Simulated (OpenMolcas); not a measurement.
**Spin-orbit calculation of PH (part 1 of 2)**

System: PH, multiplicity 3, SMILES [PH].
Method: CASSCF/ANO-R1, sfX2C (OpenMolcas 26.06).

The geometry comes from this level: PBE0-D4/def2-TZVP.

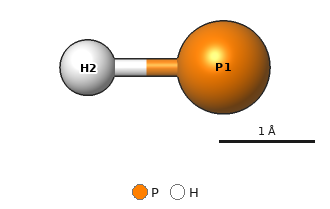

The structure as given in the input (ball-and-stick view, seen on its broad side; atoms are numbered from 1 in the order of the input).

The input:
```
>>> EXPORT MOLCAS_PRINT=2

&GATEWAY
 XBAS
 P.ANO-R1
 H.ANO-R1
 End of Basis
 ZMAT
 P1
 H2 1 1.42829
 End of ZMAT
 Finite
 RX2C
 AMFI
 AngMom = 0.0 0.0 0.0

&SEWARD

&RASSCF
 FileOrb = $CurrDir/step2.RasOrb
 Spin = 3
 Nactel = 6 0 0
 Inactive = 5
 Ras2 = 5
 OrbListing = Nothing
 OrbAppear = Compact
>>> COPY $Project.JobIph JOB001

&RASSCF
 FileOrb = $CurrDir/step2.RasOrb
 Spin = 5
 Nactel = 6 0 0
 Inactive = 5
 Ras2 = 5
 OrbListing = Nothing
 OrbAppear = Compact
>>> COPY $Project.JobIph JOB002

&RASSI
 NrOfJobIphs = 2 all
 SpinOrbit
 SOCoupling = 1
```

Hardware: 1 thread of Arm Neoverse V1, 24 GiB of memory available, shared host.

Run as:
```bash
export MOLCAS_MEM=1860
pymolcas step16.inp > step16.log
```

What the program printed:
```
--- Start Module: gateway ---

                                              &GATEWAY

                       available to each process: 1.9 GB of memory, 1 thread

++    Symmetry information:
      ---------------------

                    Character Table for C1

                             E
                    a        1  x, y, xy, Rz, z, xz, Ry, yz, Rx, I
--

++    Basis set information:
      ----------------------

      Basis set label: P.ANO-R...4S3P1D.

      Electronic valence basis set:
      ------------------
      Associated Effective Charge  15.000000 au
      Associated Actual Charge     15.000000 au
      Nuclear Model: Finite nucleus - Gaussian distribution
        Gaussian exponent, Xi/bohr**(-2):  4.11175E+08

      Shell  nPrim  nBasis  Cartesian Spherical Contaminant
         s      16       4        X
         p      11       3        X
         d       7       1                 X

      Basis set label: H.ANO-R...2S1P.

      Electronic valence basis set:
      ------------------
      Associated Effective Charge   1.000000 au
      Associated Actual Charge      1.000000 au
      Nuclear Model: Finite nucleus - Gaussian distribution
        Gaussian exponent, Xi/bohr**(-2):  2.12482E+09

      Shell  nPrim  nBasis  Cartesian Spherical Contaminant
         s       7       2        X
         p       4       1        X
--

++    Molecular structure info:
      -------------------------

                    ************************************************
                    **** Cartesian Coordinates / bohr, angstrom ****
                    ************************************************

     Center  Label                x              y              z                     x              y              z
        1      P1               0.000000       0.000000       0.000000              0.000000       0.000000       0.000000
        2      H2               0.000000       0.000000       2.699077              0.000000       0.000000       1.428290
--

            Nuclear Potential Energy              5.55745553 au

--- Stop Module: gateway /rc=_RC_ALL_IS_WELL_ ---

--- Start Module: seward ---

                                              &SEWARD

                       available to each process: 1.9 GB of memory, 1 thread

               SEWARD will generate:
                  Multipole Moment integrals up to order  2
                  Kinetic Energy integrals
                  Nuclear Attraction integrals (finite nuclei - Gaussian type)
                  One-Electron Hamiltonian integrals
                  Velocity integrals
                  Relativistic X2C integrals
                  Orbital angular momentum around (  0.0000   0.0000   0.0000 )
                  Velocity quadrupole around (  0.0000   0.0000   0.0851 )
                  Atomic mean-field integrals
                  Two-Electron Repulsion integrals

                   Integrals are discarded if absolute value <: 1.00E-14
                   Integral cutoff threshold is set to       <: 1.00E-16

            Nuclear Potential Energy              5.55745553 au

      Basis set specifications :
      Symmetry species         a
      Basis functions           23

--- Stop Module: seward /rc=_RC_ALL_IS_WELL_ ---

--- Start Module: rasscf ---

                                              &RASSCF

                       available to each process: 1.9 GB of memory, 1 thread

      Header of the ONEINT file:
      --------------------------

      OrdInt status: non-squared

      Cartesian coordinates in angstrom:
      -----------------------------------------------------
      No.  Label        X            Y            Z
      -----------------------------------------------------
       1   P1         0.00000000   0.00000000   0.00000000
       2   H2         0.00000000   0.00000000   1.42829000
      -----------------------------------------------------
      Nuclear repulsion energy =    5.55745553

++    Wave function specifications:
      -----------------------------

      Number of closed shell electrons          10
      Number of electrons in active shells       6
      Max number of holes in RAS1 space          0
      Max nr of electrons in RAS3 space          0
      Number of inactive orbitals                5
      Number of active orbitals                  5
      Number of secondary orbitals              13
      Spin quantum number                      1.0
      State symmetry                             1
--

++    Orbital specifications:
      -----------------------

      Symmetry species                           1
                                                 a
      Frozen orbitals                            0
      Inactive orbitals                          5
      Active orbitals                            5
      RAS1 orbitals                              0
      RAS2 orbitals                              5
      RAS3 orbitals                              0
      Secondary orbitals                        13
      Deleted orbitals                           0
      Number of basis functions                 23
--

++    CI expansion specifications:
      ----------------------------

      Number of CSFs                            45
      Number of determinants                    50
      Number of root(s) required                 1
      Root chosen for geometry opt.              1
      CI root used                               1

      highest root included in the CI            1
      max. size of the explicit Hamiltonian     45
--

++    Optimization specifications:
      ----------------------------

      RASSCF algorithm: Conventional
      Maximum number of macro iterations       200
      Maximum number of SX iterations          100
      Threshold for RASSCF energy            1.000E-08
      Threshold for max MO rotation          1.000E-01
      Threshold for max BLB element          1.000E-04
      Level shift parameter                  5.000E-01
      Make Quasi-Newton update
--

      The MO-coefficients are taken from the file:
      step2.RasOrb
      Title: RASSCF average (pseudo-natural) orbitals

      Total molecular charge    0.00

      ************************************************************************************************************************
      *                                            Wave function control section                                             *
      ************************************************************************************************************************

                                         RASSCF iterations: Energy and convergence statistics
                                         ----------------------------------------------------

          iter iter root      energy       change     param      element    value   shift minimum  type update hh:mm:ss
 Nr of preliminary CI iterations:   1
        1   1    3    1  -342.12551351    0.00E+00   6.57E-06    7  23 1 -1.92E-06   0.25   0.00    SX    NO    0:00:00
        2   1    3    1  -342.12551351   -1.47E-11  -3.31E-06    7  11 1 -9.60E-07   0.25   0.00    SX    NO    0:00:00
        3   1    2    1  -342.12551351   -2.22E-12  -1.68E-06    7  11 1 -5.14E-07   0.25   0.00    SX    NO    0:00:00
        4   1    2    1  -342.12551351   -1.71E-13   9.15E-07    7  11 1 -2.70E-07   0.25   0.00    SX    NO    0:00:00
      Convergence after  4 iterations
        5   1    2    1  -342.12551351   -1.02E-12   9.15E-07    7  11 1 -1.49E-07   0.25   0.00    SX    NO    0:00:00

      ************************************************************************************************************************
                                                      Wave function printout:
                       occupation of active orbitals, and spin coupling of open shells (u,d: Spin up or down)
      ************************************************************************************************************************

      Note: transformation to natural orbitals
      has been made, which may change the order of the CSFs.

      printout of CI-coefficients larger than  0.05 for root  1
      energy=    -342.125514
      conf/sym  11111     Coeff  Weight
             1  22uu0  -0.98975 0.97960
             9  u2duu   0.05986 0.00358
            30  20uu2   0.10669 0.01138

      Natural orbitals and occupation numbers for root  1
      sym 1:   1.990623   1.976423   1.000000   1.000000   0.032954

      ************************************************************************************************************************
      *                                                    Final results                                                     *
      ************************************************************************************************************************

++    Final optimization conditions:
      ------------------------------

      Average CI energy                            -342.12551351
      RASSCF energy for state  1                   -342.12551351
      Super-CI energy                                -0.00000000
      RASSCF energy change                           -0.00000000
      Max change in MO coefficients              -6.871E-07
      Max non-diagonal density matrix element     9.154E-07
      Maximum BLB matrix element                 -1.492E-07
      (orbital pair   7,  11 in symmetry   1)
      Norm of electronic gradient            2.035E-07
--

      Final state energy(ies):
      ------------------------

::    RASSCF root number  1 Total energy:   -342.12551351
      Von Neumann Entropy (Root   1) =  1.12125

      Mulliken population analysis for root number:  1
      -----------------------------------------------

++    Molecular charges:
      ------------------

      Mulliken charges per centre
      ---------------------------

                P1      H2
      Total   15.0457  0.9543

      N-E     -0.0457  0.0457

      Total electronic charge=   16.000000

      Total            charge=   -0.000000
--

      Expectation values of various properties for root number:  1
      -----------------------------------------------------------

++    Molecular properties:
      ---------------------

      Charge (e):
                      =   -0.0000
      Dipole Moment (debye):
      Origin of the operator (angstrom)=    0.0000    0.0000    0.0450
                   X=  2.4436E-11               Y=  5.7634E-12               Z=  6.3412E-01           Total=  6.3412E-01
      Quadrupole Moment (debye*angstrom):
      Origin of the operator (angstrom)=    0.0000    0.0000    0.0450
                  XX= -1.4135E+01              XY= -4.9348E-14              XZ= -5.1622E-11              YY= -1.4135E+01
                  YZ= -1.1860E-11              ZZ= -1.3775E+01
      In traceless form (debye*angstrom)
                  XX= -1.7991E-01              XY= -7.4022E-14              XZ= -7.7433E-11              YY= -1.7991E-01
                  YZ= -1.7790E-11              ZZ=  3.5982E-01
--

      Mulliken spin population analysis for root number:  1
      ---------------------------------------------------

++    Molecular charges:
      ------------------

      Mulliken spin population per centre
      ---------------------------

                P1      H2
      Total    2.0419 -0.0419

      Total electronic spin=    2.000000
--

      LoProp population analysis for root number:  1
      -----------------------------------------------

++    LoProp analysis:
      ----------------

++    Static properties:
      ------------------

      LoProp Charges per center

                   P1       H2
      Nuclear     15.0000   1.0000
      Electronic -15.0705  -0.9295

      Total       -0.0705   0.0705
--

      Natural Bond Order analysis for root number:  1

++    Natural Bond Order analysis
      ---------------------------
      Based on LoProp computed density
      -------------------------------------------------------------------------------------
      Atom A       Atom B       Bond Order
        P1           H2             0.769
      -------------------------------------------------------------------------------------
      NBO located      1.537 electrons involved in    1 bonds.
      NBO located      1.002 non-bonded electrons on atom P1
      NBO located      0.999 non-bonded electrons on atom P1
      NBO located      1.000 non-bonded electrons on atom P1
      NBO located      1.000 non-bonded electrons on atom P1
      NBO located      1.000 non-bonded electrons on atom P1
      The remaining    1.804 electrons are to be considered as diffuse
--

--

      Average orbitals are written to the RASORB file
      Natural orbitals for root   1 are written to the RASORB.1 file
      Spin density orbitals for root   1 are written to the SPDORB.1 file

--- Stop Module: rasscf /rc=_RC_ALL_IS_WELL_ ---

>>> COPY step16.JobIph JOB001

--- Start Module: rasscf ---

                                              &RASSCF

                       available to each process: 1.9 GB of memory, 1 thread

      Header of the ONEINT file:
      --------------------------

      OrdInt status: non-squared

      Cartesian coordinates in angstrom:
      -----------------------------------------------------
      No.  Label        X            Y            Z
      -----------------------------------------------------
       1   P1         0.00000000   0.00000000   0.00000000
       2   H2         0.00000000   0.00000000   1.42829000
      -----------------------------------------------------
      Nuclear repulsion energy =    5.55745553

++    Wave function specifications:
      -----------------------------

      Number of closed shell electrons          10
      Number of electrons in active shells       6
      Max number of holes in RAS1 space          0
      Max nr of electrons in RAS3 space          0
      Number of inactive orbitals                5
      Number of active orbitals                  5
      Number of secondary orbitals              13
      Spin quantum number                      2.0
      State symmetry                             1
--

++    Orbital specifications:
      -----------------------

      Symmetry species                           1
                                                 a
      Frozen orbitals                            0
      Inactive orbitals                          5
      Active orbitals                            5
      RAS1 orbitals                              0
      RAS2 orbitals                              5
      RAS3 orbitals                              0
      Secondary orbitals                        13
      Deleted orbitals                           0
      Number of basis functions                 23
--

++    CI expansion specifications:
      ----------------------------

      Number of CSFs                             5
      Number of determinants                     5
      Number of root(s) required                 1
      Root chosen for geometry opt.              1
      CI root used                               1

      highest root included in the CI            1
      max. size of the explicit Hamiltonian      5
--
```

Cost: the OpenMolcas run behind this (2 atoms in its input) took 3.6 s (wall time) on one thread of Arm Neoverse V1. The machine was shared with other jobs.
